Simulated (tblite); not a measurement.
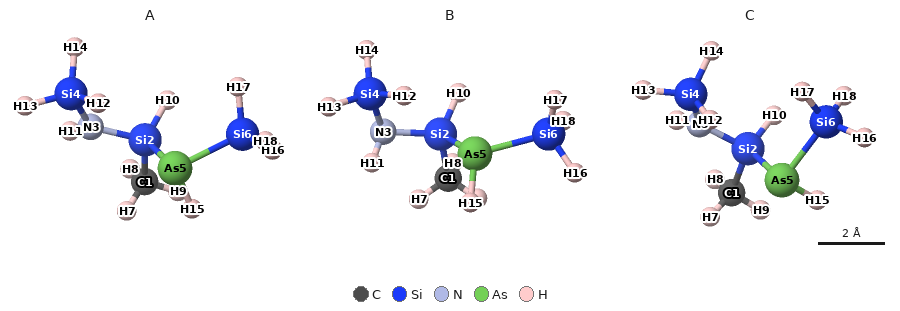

3 geometries from one relaxation of CH₁₂AsNSi₃, in shuffled order. Style: ball-and-stick. Shown from a free direction.

Level of theory: tblite 0.8.0, GFN2-xTB geometry optimisation, gas phase. 

Put them in the order of the run, from the start to the converged end.

B, A, C. They are steps 0, 159, 268, at +1.074 eV, +0.055 eV relative to the last. The largest move after the best rigid fit is that of H15, 2.04 Å. Largest moves by element: H 2.04 Å, Si 0.87 Å, As 0.87 Å, C 0.68 Å, N 0.57 Å. Some distances before and after: N3–Si4 1.786 → 1.725 Å, Si2–N3 1.782 → 1.742 Å, Si2–H10 1.449 → 1.487 Å, N3–H11 1.042 → 1.007 Å. Bond angles that change, for instance: Si2–As5–H15 113.9° → 91.8°, Si6–As5–H15 109.8° → 92.4°, Si2–N3–Si4 112.1° → 128.3°. Among other motions, groups turn about C1–Si2 by about 35°. After 268 geometry steps the energy has fallen by 1.074 eV.

Timing: the GFN2-xTB geometry optimisation behind this (18 atoms in its input) needed 2.2 s (wall time) on one thread of Arm Neoverse V2, with a peak memory of 0.18 GiB. The host was shared with other jobs, which can slow a run.
